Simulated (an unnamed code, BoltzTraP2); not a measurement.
## Strain and the band edges of BaCaS2 (invented, CuAu-ordered zincblende type)

Aim: how do the band edges of BaCaS2 (invented, CuAu-ordered zincblende type) move and split under small strains? The cell was relaxed beforehand at this level; its volume lies 7.1 % under that of the starting entry.

Calculated with the unnamed code; DFT PBE, scalar-relativistic, plane waves, PAW.

## 1. Set-up

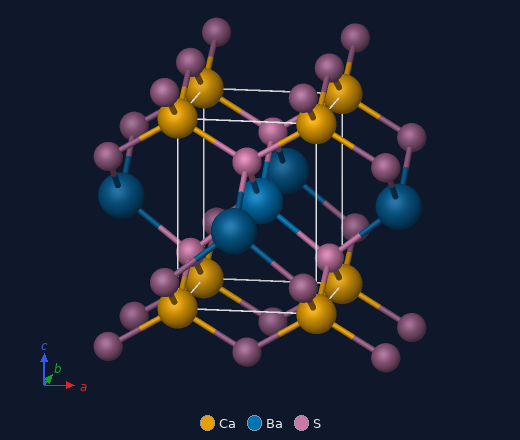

The starting structure, seen slightly off an axis (calcium orange, barium blue, sulfur pink). Some periodic images of atoms are drawn too.

## 2. Tighter thresholds

The runs that follow take small differences, which need a base closer to rest than an ordinary relaxation gives.

input.yaml

```yaml
crystal:
  lattice:
    - [4.7479393658, 0.0, 0.0]
    - [0.0, 4.7479393658, 0.0]
    - [0.0, 0.0, 6.5468328124]
  atoms:
    - { symbol: Ca, position: [0.0, 0.0, 0.0] }
    - { symbol: Ba, position: [0.5, 0.5, 0.5] }
    - { symbol: S, position: [0.0, 0.5, 0.2153423656] }
    - { symbol: S, position: [0.5, 0.0, 0.7846576344] }
kpoints:
  mp_grid: { grid: [6, 6, 4] }
hamiltonian:
  xc: pbe
scf:
  occupations: { method: fixed }
output:
  forces: true
  stress: true
  eigenvalues: true
relax:
  adjacent_minimum: "off"
  f_tol: 0.001
  max_steps: 60
  cell: { stress_tol: 0.01 }
```

Command:

```sh
$ dft run input.yaml --threads 2 --pin off --max-ram 5120MiB --backend cpu --events-out ev --progress --plain --runs-dir out
```

Numbers of over 12 decimals in the logs are rounded to 6 here.

The log of the run:

```text
Engine: dft, x86_64-unknown-linux-gnu
Pseudopotentials: kind: paw
Pseudopotential: Ca, paw, valence charge 10, recommended cutoff 420 eV (normal), Ca.paw
Pseudopotential: Ba, paw, valence charge 10, recommended cutoff 420 eV (normal), Ba.paw
Pseudopotential: S, paw, valence charge 6, recommended cutoff 420 eV (normal), S.paw
Functional definition: PBE
  parameter kappa = 0.804
[...]
F+E_penalty+E_count = -9578.03586256 eV   max|allowed force component| = 7.799e-4 eV/Å   (the final SCF, on the basis selected at the relaxed cell)
  cell:  # Å, volume = 147.5848 Å³
    - [4.7479393658, 0.0, 0.0]
    - [0.0, 4.7479393658, 0.0]
    - [0.0, 0.0, 6.5468328124]
  atoms:
    - { symbol: Ca, position: [0.0, 0.0, 0.0] }
    - { symbol: Ba, position: [0.5, 0.5, 0.5] }
    - { symbol: S, position: [0.0, 0.5, 0.215342] }
    - { symbol: S, position: [0.5, 0.0, 0.7846576344] }
[key lines of the parts left out:]
SCF converged after 7 iterations
Free energy (F): -9578.035863 eV
Fermi energy:    3.404536 eV
P = ⅓ Tr σ = -0.0020 GPa (-0.020 kbar)
```

Wall time 9.4 s (2 threads of Intel Xeon Platinum 8259CL at 2.50GHz (Skylake/Cascade Lake), shared host); peak memory 0.48 GiB; 18 s of CPU time.

Little changed from the start: no atom moved by 0.005 Å and no cell edge by 0.1 %.

Numbers from this step:

```
free energy                         : -9578.0359 eV
pressure                            : -0.001981 GPa
energy per atom                     : -2394.5090 eV
volume per atom                     : 36.90 Å³
VBM k                               : -0.5, -0.5, 0
CBM k                               : 0, 0, 0
gap on the ground-state mesh        : 2.467 eV
direct gap on the ground-state mesh : 3.012 eV
```

## 3. Effective masses

Central differences along 13 directions give the curvature at each extremum. Two step lengths are used, which the caption names.

input.yaml, the sections that differ from step 2:

```yaml
scf:
  occupations: { method: gaussian, width: 0.01 }
  n_extra_bands: 10
output:
  eigenvalues: true
  eigenstates:
    kpoints:
      - [0.0, 0.0, 0.0]
      - [0.006045264, 0.0, 0.0]
      - [0.0, 0.006045264, 0.0]
      - [0.0, 0.0, 0.008335686]
      - [0.004274647, 0.004274647, 0.0]
      - [0.004274647, -0.004274647, 0.0]
      - [0.004274647, 0.0, 0.00589422]
      - [0.004274647, 0.0, -0.00589422]
      [... 257 more points cut here ...]
checkpoint:
  read: start.run
  write: ck
  compress: false
  write_wavefunctions: false
  write_every: 100000
# crystal, kpoints, hamiltonian: as in step 2
# relax: removed
```

The log of the run:

```text
Warning: checkpoint.read: basis.xc_grid differs: saved 2, current 1 (points along each axis for each point of the dense box; where the key is left out runs that use forces, runs that use the stress, dielectric runs by a finite field, finite-displacement phonons, runs of phonons.displacement_patterns under a GGA or a meta-GGA, phonons by method: dfpt, dielectric runs by the response, runs on support functions, runs on [...]
[...]
--- Band table (eV; the first three rows and the last of 30) ---
  k-point 0: bands = [... 12 lower, 2.4421, 2.5192, 2.8591, 2.8591, 5.8717, 6.4983, 7.8908, 8.2382, ... 6 higher]
  k-point 1: bands = [... 12 lower, 2.4181, 2.4181, 2.8718, 2.8718, 6.3354, 6.6846, 7.7554, 8.3477, ... 6 higher]
  k-point 2: bands = [... 12 lower, 2.3957, 2.3957, 2.8829, 2.8829, 6.9415, 7.1303, 7.3237, 8.5261, ... 6 higher]
  k-point 29: bands = [... 12 lower, 2.5695, 2.6890, 2.9235, 2.9235, 6.6242, 6.6242, 7.0532, 8.2941, ... 6 higher]
[key lines of the parts left out:]
SCF converged after 3 iterations
Free energy (F): -9578.035984 eV
Fermi energy:    4.638141 eV
```

It took 32 s on 2 threads; peak memory 0.78 GiB; 63 s of CPU time.

Numbers from this step:

```
free energy                         : -9578.0360 eV
gap                                 : 2.467 eV
direct gap on the ground-state mesh : 3.013 eV
least direct gap at the extrema     : 3.013 eV
```

Principal masses from central differences at 0.008 and 0.03 1/Å; none where several bands meet, where no mass tensor could be fitted or where the gap at the point is too small for a parabola. Band extrema:

```csv
band,point,k1,k2,k3,valleys in the zone,degeneracy,E - E_VBM (eV),direct gap there (eV),m1 (m_e),m2 (m_e),m3 (m_e),DOS mass of one valley (m_e),conductivity mass (m_e),non-parabolicity (1/eV)
conduction,Γ,0,0,0,1,1,2.467,3.013,0.391,0.391,0.402,0.395,0.395,-
conduction,A,-0.5,-0.5,-0.5,1,2,3.22,3.701,-,-,-,-,-,-
conduction,"(0.31,-0.5,0)",0.3127,-0.5,0,4,1,3.24,3.344,0.948,1.58,3.45,1.73,1.52,-
valence,M,-0.5,-0.5,0,1,1,0,3.327,0.891,2.18,2.18,1.62,1.47,-
valence,Z,0,0,-0.5,1,2,-0.5217,4.059,-,-,-,-,-,-
```

The refined gap is 2.467 eV, within a few meV of the value on the ground-state mesh. Spin–orbit coupling is left out, and with these heavy atoms it can move the edges and change the masses.

## 4. Strained cell: uniform, +0.5 %

Uniform scaling of the cell gives the volume potentials and the stiffness against it.

The cell differs from the one that the last finished run ended in (a 4.748 → 4.772 Å, b 4.748 → 4.772 Å, c 6.547 → 6.580 Å).

input.yaml

```yaml
crystal:
  lattice:
    - [4.7716790626, 0.0, 0.0]
    - [0.0, 4.7716790626, 0.0]
    - [0.0, 0.0, 6.5795669765]
  atoms:
    - { symbol: Ca, position: [0.0, 0.0, 0.0] }
    - { symbol: Ba, position: [0.5, 0.5, 0.5] }
    - { symbol: S, position: [0.0, 0.5, 0.2153423656] }
    - { symbol: S, position: [0.5, 0.0, 0.7846576344] }
kpoints:
  mp_grid: { grid: [6, 6, 4] }
hamiltonian:
  xc: pbe
scf:
  occupations: { method: gaussian, width: 0.01 }
  n_extra_bands: 7
output:
  forces: true
  stress: true
  eigenvalues: true
  eigenstates: { kpoints: [[0.0, 0.0, 0.0], [0.5, 0.5, 0.0]] }
  write_potential: true
  volumetric_format: npy
relax:
  adjacent_minimum: "off"
  f_tol: 0.002
  max_steps: 30
```

The log of the run:

```text
[...]
k-point 29: bands = [... 12 lower, 2.4736, 2.5885, 2.8154, 2.8154, 6.5136, 6.5136, 6.9401, 8.1521, ... 3 higher]
--- Relaxed structure (3 steps of the walk, 3 accepted, 0 SCFs on fresh bases) ---
  F+E_penalty+E_count = -9578.03250621 eV   max|allowed force component| = 8.494e-6 eV/Å
  atoms:
    - { symbol: Ca, position: [0, 0.0, 0.0] }
    - { symbol: Ba, position: [0.5, 0.5, 0.5] }
    - { symbol: S, position: [0, 0.5, 0.215666] }
    - { symbol: S, position: [0.5, 0.0, 0.784334] }
[key lines of the parts left out:]
SCF converged after 4 iterations
Free energy (F): -9578.032506 eV
Fermi energy:    4.510640 eV
P = ⅓ Tr σ = -0.4750 GPa (-4.750 kbar)
```

Elapsed: 14 s, on 2 threads; peak memory 0.48 GiB; 28 s of CPU time.

Hardly anything moved in the relaxation; the energy changed by under 0.2 meV an atom.

From the run's Fermi level; bands 1 to 16 are filled. Levels at the listed points:

```csv
k1,k2,k3,band 14 (eV),band 15 (eV),band 16 (eV),band 17 (eV),band 18 (eV),band 19 (eV)
0,0,0,-2.081,-1.755,-1.755,1.227,1.877,3.25
0.5,0.5,0,-1.76,-1.76,-1.227,2.102,2.102,2.455
```

The pressure is -0.47 GPa.

## 5. Strained cell: uniform, -0.5 %

The opposite sign, so that central differences cancel the even orders.

The cell differs from the one that the last finished run ended in (a 4.772 → 4.724 Å, b 4.772 → 4.724 Å, c 6.580 → 6.514 Å).

Changes to input.yaml since step 4:

```diff
@@ -2,5 +2,5 @@
   lattice:
-    - [4.7716790626, 0.0, 0.0]
-    - [0.0, 4.7716790626, 0.0]
-    - [0.0, 0.0, 6.5795669765]
+    - [4.724199669, 0.0, 0.0]
+    - [0.0, 4.724199669, 0.0]
+    - [0.0, 0.0, 6.5140986483]
   atoms:
```

The log of the run:

```text
[...]
Crystal: 4 atoms, lattice volume = 145.382 Å³
Basis set: ecut = 420 eV, 2813 PW (Γ), exchange–correlation on 64×64×90 points (8 copies of the dense FFT grid, shifted against one another)
Bands: 23, of which v1, the nominal top of the filled ones, is band 16 counted from 1 (15 counted from 0)
Symmetry: 8 space group operations
[...]
k-point 29: bands = [... 12 lower, 2.6673, 2.7920, 3.0343, 3.0343, 6.7361, 6.7361, 7.1674, 8.4390, ... 3 higher]
--- Relaxed structure (3 steps of the walk, 3 accepted, 0 SCFs on fresh bases) ---
  F+E_penalty+E_count = -9578.03246864 eV   max|allowed force component| = 4.114e-5 eV/Å
  atoms:
    - { symbol: Ca, position: [0, 0.0, 0.0] }
    - { symbol: Ba, position: [0.5, 0.5, 0.5] }
    - { symbol: S, position: [0, 0.5, 0.214979] }
    - { symbol: S, position: [0.5, 0.0, 0.785021] }
[key lines of the parts left out:]
SCF converged after 4 iterations
Free energy (F): -9578.032469 eV
Fermi energy:    4.768134 eV
P = ⅓ Tr σ = 0.5023 GPa (5.023 kbar)
```

The job ended after 14 s (2 threads; peak memory 0.49 GiB; 28 s of CPU time).

Hardly anything moved in the relaxation; the energy changed by under 0.2 meV an atom.

From the run's Fermi level; bands 1 to 16 are filled. Levels at the listed points:

```csv
k1,k2,k3,band 14 (eV),band 15 (eV),band 16 (eV),band 17 (eV),band 18 (eV),band 19 (eV)
0,0,0,-2.157,-1.803,-1.803,1.239,1.842,3.254
0.5,0.5,0,-1.808,-1.808,-1.239,2.085,2.085,2.429
```

The pressure is 0.50 GPa.

## 6. Strained cell: along x, +0.5 %

A stretch along x gives the potentials and stresses for that axis.

The cell differs from the one that the last finished run ended in (a 4.724 → 4.772 Å, b 4.724 → 4.748 Å, c 6.514 → 6.547 Å).

Changes to input.yaml since step 5:

```diff
@@ -2,5 +2,5 @@
   lattice:
-    - [4.724199669, 0.0, 0.0]
-    - [0.0, 4.724199669, 0.0]
-    - [0.0, 0.0, 6.5140986483]
+    - [4.7716790626, 0.0, 0.0]
+    - [0.0, 4.7479393658, 0.0]
+    - [0.0, 0.0, 6.5468328124]
   atoms:
```

The log of the run:

```text
[...]
Crystal: 4 atoms, lattice volume = 148.323 Å³
Basis set: ecut = 420 eV, 2925 PW (Γ), exchange–correlation on 64×64×90 points (8 copies of the dense FFT grid, shifted against one another)
Bands: 23, of which v1, the nominal top of the filled ones, is band 16 counted from 1 (15 counted from 0)
Symmetry: 4 space group operations
[...]
k-point 47: bands = [... 12 lower, 2.5359, 2.6583, 2.8876, 2.8902, 6.5865, 6.5899, 7.0138, 8.2434, ... 3 higher]
--- Relaxed structure (4 steps of the walk, 3 accepted, 0 SCFs on fresh bases) ---
  F+E_penalty+E_count = -9578.03534821 eV   max|allowed force component| = 5.783e-5 eV/Å
  atoms:
    - { symbol: Ca, position: [0.0, 0.0, -0.000463594] }
    - { symbol: Ba, position: [0.5, 0.5, 0.499426] }
    - { symbol: S, position: [0.0, 0.5, 0.215834] }
    - { symbol: S, position: [0.5, 0.0, 0.785203] }
[key lines of the parts left out:]
SCF converged after 5 iterations
Free energy (F): -9578.035348 eV
Fermi energy:    4.595499 eV
P = ⅓ Tr σ = -0.1673 GPa (-1.673 kbar)
```

Run time: 26 s. Hardware: 2 threads; peak memory 0.53 GiB; 51 s of CPU time.

No atom moved by 0.005 Å in the relaxation.

From the run's Fermi level; bands 1 to 16 are filled. Levels at the listed points:

```csv
k1,k2,k3,band 14 (eV),band 15 (eV),band 16 (eV),band 17 (eV),band 18 (eV),band 19 (eV)
0,0,0,-2.105,-1.78,-1.766,1.231,1.87,3.255
0.5,0.5,0,-1.776,-1.773,-1.231,2.087,2.104,2.446
```

## 7. Strained cell: along x, -0.5 %

The opposite sign, so that central differences cancel the even orders.

The cell differs from the one that the last finished run ended in (a 4.772 → 4.724 Å).

Changes to input.yaml since step 6:

```diff
@@ -2,3 +2,3 @@
   lattice:
-    - [4.7716790626, 0.0, 0.0]
+    - [4.724199669, 0.0, 0.0]
     - [0.0, 4.7479393658, 0.0]
```

The log of the run:

```text
[...]
Crystal: 4 atoms, lattice volume = 146.847 Å³
Basis set: ecut = 420 eV, 2877 PW (Γ), exchange–correlation on 64×64×90 points (8 copies of the dense FFT grid, shifted against one another)
Bands: 23, of which v1, the nominal top of the filled ones, is band 16 counted from 1 (15 counted from 0)
Symmetry: 4 space group operations
[...]
k-point 47: bands = [... 12 lower, 2.6031, 2.7201, 2.9571, 2.9597, 6.6584, 6.6617, 7.0921, 8.3451, ... 3 higher]
--- Relaxed structure (4 steps of the walk, 3 accepted, 0 SCFs on fresh bases) ---
  F+E_penalty+E_count = -9578.03535812 eV   max|allowed force component| = 5.074e-4 eV/Å
  atoms:
    - { symbol: Ca, position: [0.0, 0.0, 0.000470397] }
    - { symbol: Ba, position: [0.5, 0.5, 0.500588] }
    - { symbol: S, position: [0.0, 0.5, 0.214803] }
    - { symbol: S, position: [0.5, 0.0, 0.784139] }
[key lines of the parts left out:]
SCF converged after 5 iterations
Free energy (F): -9578.035358 eV
Fermi energy:    4.680806 eV
P = ⅓ Tr σ = 0.1656 GPa (1.656 kbar)
```

The job ended after 26 s (2 threads; peak memory 0.54 GiB; 51 s of CPU time).

Hardly anything moved in the relaxation; the energy changed by under 0.2 meV an atom.

From the run's Fermi level; bands 1 to 16 are filled. Levels at the listed points:

```csv
k1,k2,k3,band 14 (eV),band 15 (eV),band 16 (eV),band 17 (eV),band 18 (eV),band 19 (eV)
0,0,0,-2.132,-1.792,-1.777,1.236,1.85,3.25
0.5,0.5,0,-1.795,-1.792,-1.236,2.083,2.101,2.439
```

(Part 1 of 2 ends here.)

[Launcher and loader lines and one remark on files are left out of these logs.]

[Logs are printed without paths, hosts, clocks, repeated set-up lines and the standing remarks that a program may print on its own settings, such as how far it seeks lower states.]

[Hosts, paths, dates, database ids (printed as entryN), source tags and the programs' standing remarks are cut or masked in the printed files.]
